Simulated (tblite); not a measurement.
## Geometry relaxation of AlH3Cl (charge −1)

- system: AlH3Cl, charge −1
- method: GFN2-xTB geometry optimisation, gas phase (tblite 0.8.0)

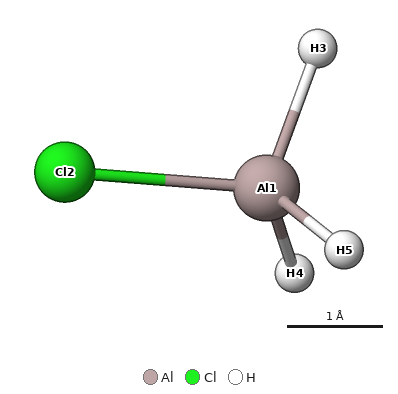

**Figure 1.** The input geometry (ball-and-stick view, seen at a tilt; atoms are numbered from 1 in the order of the input). Sticks mark near contacts. Bond lengths as drawn: Al–Cl 2.18 Å and Al–H 1.59 to 1.60 Å.

## Input
```
{"job": {"kind": "relax", "xc": "GFN2-xTB", "basis": "xTB"}, "charge": -1, "multiplicity": 1}
Al    -0.093600    -0.007800    -0.012900
Cl     2.080200    -0.108600     0.019900
H     -0.497800     1.495800    -0.374100
H     -0.747900    -0.337100     1.394300
H     -0.723600    -1.036600    -1.061500
```

The first line tells a small driver script what to run in tblite; the rest is the geometry in Å.

Hardware: 1 CPU thread, shared host.

Command:
```bash
OMP_NUM_THREADS=1 python <driver script> task.json out
```

## Log
```
step      E/eV     max force
  0    -203.42161    0.811
  1    -203.43465    0.706
  2    -203.47298    0.840
  3    -203.48158    0.501
  4    -203.49265    0.193
  5    -203.50164    0.095
  6    -203.50277    0.074
  7    -203.50311    0.066
  8    -203.50338    0.065
  9    -203.50381    0.064
 10    -203.50411    0.046
 11    -203.50429    0.048
 12    -203.50445    0.041
 13    -203.50465    0.054
 14    -203.50485    0.048
 15    -203.50496    0.026
 16    -203.50499    0.013
 17    -203.50499    0.008
```

## Trajectory as extended XYZ (Å, eV, eV/Å), 18 frames, from step=0 to step=17
```
5
Properties=species:S:1:pos:R:3:forces:R:3 step=0 energy=-203.42161
Al   -0.0936   -0.0078   -0.0129    0.2250   0.1080  -0.0070
Cl    2.0802   -0.1086    0.0199   -0.8100  -0.0290   0.0000
H    -0.4978    1.4958   -0.3741    0.1550   0.1090  -0.1130
H    -0.7479   -0.3371    1.3943    0.2030  -0.1060   0.2700
H    -0.7236   -1.0366   -1.0615    0.2270  -0.0820  -0.1510
5
Properties=species:S:1:pos:R:3:forces:R:3 step=1 energy=-203.43465
Al   -0.0904   -0.0062   -0.0130    0.1150   0.0850   0.0040
Cl    2.0686   -0.1090    0.0199   -0.7050  -0.0310   0.0020
H    -0.4956    1.4973   -0.3757    0.1510   0.1060  -0.1080
H    -0.7450   -0.3386    1.3982    0.2100  -0.0940   0.2380
H    -0.7204   -1.0378   -1.0637    0.2290  -0.0660  -0.1360
5
Properties=species:S:1:pos:R:3:forces:R:3 step=2 energy=-203.47298
Al   -0.0758    0.0041   -0.0126   -0.8390  -0.0230   0.0440
Cl    1.9839   -0.1127    0.0201    0.3260  -0.0680   0.0220
H    -0.4776    1.5099   -0.3886    0.0970   0.0810  -0.0740
H    -0.7200   -0.3499    1.4267    0.2150  -0.0180   0.0500
H    -0.6932   -1.0458   -1.0800    0.2010   0.0280  -0.0420
5
Properties=species:S:1:pos:R:3:forces:R:3 step=3 energy=-203.48158
Al   -0.0861    0.0029   -0.0123   -0.5000  -0.0090   0.0340
Cl    1.9959   -0.1130    0.0203    0.0480  -0.0540   0.0180
H    -0.4784    1.5095   -0.3881    0.0850   0.0850  -0.0760
H    -0.7203   -0.3489    1.4244    0.1880  -0.0290   0.0840
H    -0.6939   -1.0447   -1.0788    0.1780   0.0070  -0.0600
5
Properties=species:S:1:pos:R:3:forces:R:3 step=4 energy=-203.49265
Al   -0.1045    0.0037   -0.0111   -0.1920   0.0000   0.0190
Cl    1.9913   -0.1154    0.0210   -0.0840  -0.0420   0.0170
H    -0.4736    1.5137   -0.3920    0.0370   0.0780  -0.0650
H    -0.7111   -0.3511    1.4302    0.1250  -0.0280   0.0960
H    -0.6848   -1.0452   -1.0825    0.1130  -0.0070  -0.0670
5
Properties=species:S:1:pos:R:3:forces:R:3 step=5 energy=-203.50164
Al   -0.1301    0.0066   -0.0092    0.0830   0.0020   0.0020
Cl    1.9699   -0.1201    0.0224   -0.0870  -0.0330   0.0200
H    -0.4636    1.5229   -0.4007   -0.0400   0.0520  -0.0390
H    -0.6926   -0.3563    1.4446    0.0310  -0.0120   0.0760
H    -0.6663   -1.0474   -1.0915    0.0130  -0.0090  -0.0580
5
Properties=species:S:1:pos:R:3:forces:R:3 step=6 energy=-203.50277
Al   -0.1344    0.0079   -0.0087    0.0700  -0.0010   0.0000
Cl    1.9599   -0.1219    0.0230   -0.0160  -0.0330   0.0220
H    -0.4611    1.5264   -0.4039   -0.0570   0.0370  -0.0290
H    -0.6866   -0.3582    1.4505    0.0120  -0.0020   0.0520
H    -0.6605   -1.0485   -1.0953   -0.0090  -0.0010  -0.0450
5
Properties=species:S:1:pos:R:3:forces:R:3 step=7 energy=-203.50311
Al   -0.1342    0.0083   -0.0086    0.0260  -0.0010   0.0000
Cl    1.9559   -0.1230    0.0236    0.0300  -0.0330   0.0220
H    -0.4612    1.5281   -0.4054   -0.0570   0.0240  -0.0230
H    -0.6845   -0.3589    1.4533    0.0110   0.0030   0.0350
H    -0.6588   -1.0488   -1.0973   -0.0120   0.0070  -0.0350
5
Properties=species:S:1:pos:R:3:forces:R:3 step=8 energy=-203.50338
Al   -0.1333    0.0085   -0.0085   -0.0080   0.0020   0.0000
Cl    1.9547   -0.1243    0.0244    0.0520  -0.0320   0.0220
H    -0.4626    1.5296   -0.4067   -0.0510   0.0090  -0.0170
H    -0.6832   -0.3592    1.4556    0.0150   0.0070   0.0200
H    -0.6583   -1.0489   -1.0991   -0.0080   0.0140  -0.0250
5
Properties=species:S:1:pos:R:3:forces:R:3 step=9 energy=-203.50381
Al   -0.1318    0.0087   -0.0084   -0.0400   0.0100  -0.0020
Cl    1.9552   -0.1272    0.0262    0.0550  -0.0270   0.0190
H    -0.4667    1.5319   -0.4090   -0.0360  -0.0190  -0.0060
H    -0.6813   -0.3592    1.4593    0.0220   0.0120  -0.0050
H    -0.6582   -1.0484   -1.1025   -0.0010   0.0250  -0.0060
5
Properties=species:S:1:pos:R:3:forces:R:3 step=10 energy=-203.50411
Al   -0.1311    0.0088   -0.0084   -0.0370   0.0150  -0.0040
Cl    1.9577   -0.1301    0.0282    0.0260  -0.0210   0.0160
H    -0.4711    1.5333   -0.4108   -0.0220  -0.0400   0.0030
H    -0.6797   -0.3589    1.4618    0.0260   0.0140  -0.0220
H    -0.6587   -1.0475   -1.1051    0.0060   0.0310   0.0070
5
Properties=species:S:1:pos:R:3:forces:R:3 step=11 energy=-203.50429
Al   -0.1311    0.0091   -0.0085   -0.0140   0.0150  -0.0050
Cl    1.9603   -0.1321    0.0297   -0.0080  -0.0150   0.0140
H    -0.4744    1.5333   -0.4118   -0.0140  -0.0450   0.0060
H    -0.6785   -0.3583    1.4627    0.0270   0.0140  -0.0270
H    -0.6591   -1.0463   -1.1065    0.0100   0.0310   0.0120
5
Properties=species:S:1:pos:R:3:forces:R:3 step=12 energy=-203.50445
Al   -0.1314    0.0095   -0.0086    0.0100   0.0100  -0.0040
Cl    1.9621   -0.1340    0.0310   -0.0350  -0.0100   0.0110
H    -0.4771    1.5324   -0.4123   -0.0090  -0.0400   0.0060
H    -0.6771   -0.3575    1.4628    0.0250   0.0130  -0.0240
H    -0.6593   -1.0447   -1.1072    0.0100   0.0270   0.0120
5
Properties=species:S:1:pos:R:3:forces:R:3 step=13 energy=-203.50465
Al   -0.1317    0.0105   -0.0089    0.0320  -0.0010  -0.0030
Cl    1.9633   -0.1366    0.0331   -0.0530  -0.0040   0.0070
H    -0.4808    1.5303   -0.4130   -0.0060  -0.0240   0.0040
H    -0.6745   -0.3563    1.4625    0.0190   0.0100  -0.0170
H    -0.6590   -1.0421   -1.1080    0.0080   0.0200   0.0080
5
Properties=species:S:1:pos:R:3:forces:R:3 step=14 energy=-203.50485
Al   -0.1317    0.0116   -0.0093    0.0370  -0.0140   0.0000
Cl    1.9627   -0.1397    0.0355   -0.0480   0.0020   0.0040
H    -0.4847    1.5278   -0.4138   -0.0030  -0.0040   0.0020
H    -0.6709   -0.3550    1.4622    0.0100   0.0070  -0.0080
H    -0.6582   -1.0389   -1.1089    0.0040   0.0090   0.0030
5
Properties=species:S:1:pos:R:3:forces:R:3 step=15 energy=-203.50496
Al   -0.1313    0.0121   -0.0095    0.0190  -0.0180   0.0010
Cl    1.9608   -0.1416    0.0370   -0.0220   0.0030   0.0020
H    -0.4868    1.5263   -0.4145   -0.0010   0.0070   0.0010
H    -0.6682   -0.3541    1.4622    0.0040   0.0050  -0.0030
H    -0.6573   -1.0369   -1.1096    0.0000   0.0020   0.0000
5
Properties=species:S:1:pos:R:3:forces:R:3 step=16 energy=-203.50499
Al   -0.1309    0.0119   -0.0096    0.0030  -0.0130   0.0000
Cl    1.9595   -0.1419    0.0373   -0.0030   0.0020   0.0020
H    -0.4870    1.5262   -0.4146    0.0000   0.0060   0.0010
H    -0.6674   -0.3540    1.4623    0.0020   0.0040  -0.0020
H    -0.6569   -1.0366   -1.1098   -0.0010   0.0000  -0.0010
5
Properties=species:S:1:pos:R:3:forces:R:3 step=17 energy=-203.50499
Al   -0.1308    0.0116   -0.0095   -0.0020  -0.0080   0.0000
Cl    1.9592   -0.1417    0.0372    0.0010   0.0010   0.0020
H    -0.4868    1.5265   -0.4146    0.0000   0.0030   0.0020
H    -0.6674   -0.3539    1.4623    0.0020   0.0040  -0.0020
H    -0.6569   -1.0367   -1.1098   -0.0010   0.0000  -0.0010
```

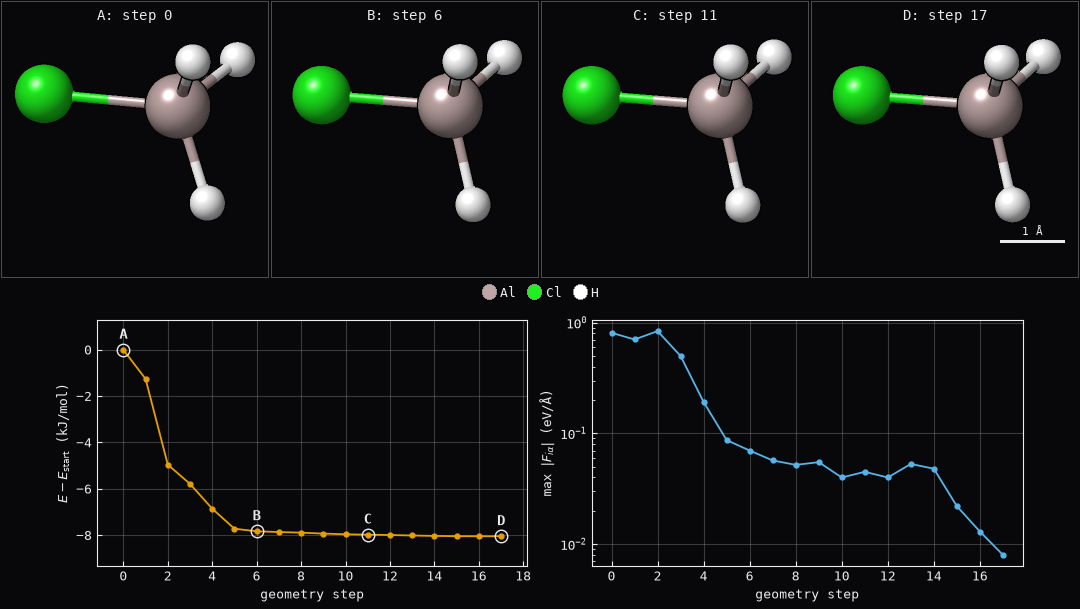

**Figure 2.** Frames of the relaxation (ball-and-stick view, seen at a tilt) above the curves, on which the letters mark them (steps are counted from 0).

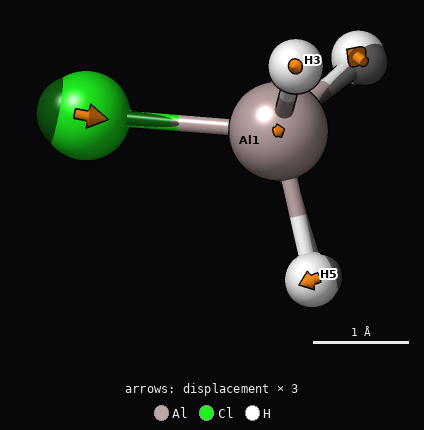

**Figure 3.** Start (faint) and end (solid) with the displacements as orange arrows, magnified 3 times (ball-and-stick view, seen at a tilt). The two geometries are laid on each other by the best rigid fit. The energy falls by 8.04 kJ/mol in 17 geometry steps. Largest force component: 0.81 eV/Å at the start, 0.008 eV/Å at the end. The largest move after the best rigid fit is that of Cl2, 0.13 Å. By element the largest moves are Cl 0.13 Å, H 0.11 Å, Al 0.04 Å. Distances before and after: Al1–Cl2 2.176 → 2.096 Å, Al1–H4 1.586 → 1.609 Å, Al1–H3 1.598 → 1.608 Å. Among the angles that change: Cl2–Al1–H4 112.9° → 107.2°, Cl2–Al1–H5 111.9° → 107.1°, H3–Al1–H4 106.9° → 111.8°. (Atoms are counted from 1 in the order of the input.)

## Key numbers

| quantity | value |
| --- | --- |
| outcome | converged |
| total energy | −203.5050 eV |
| peak memory | 0.19 GiB |

Run time: the GFN2-xTB geometry optimisation behind this (5 atoms in its input) needed 0.05 s (wall time) on one thread of AMD EPYC 7B13. The machine was shared with other jobs.
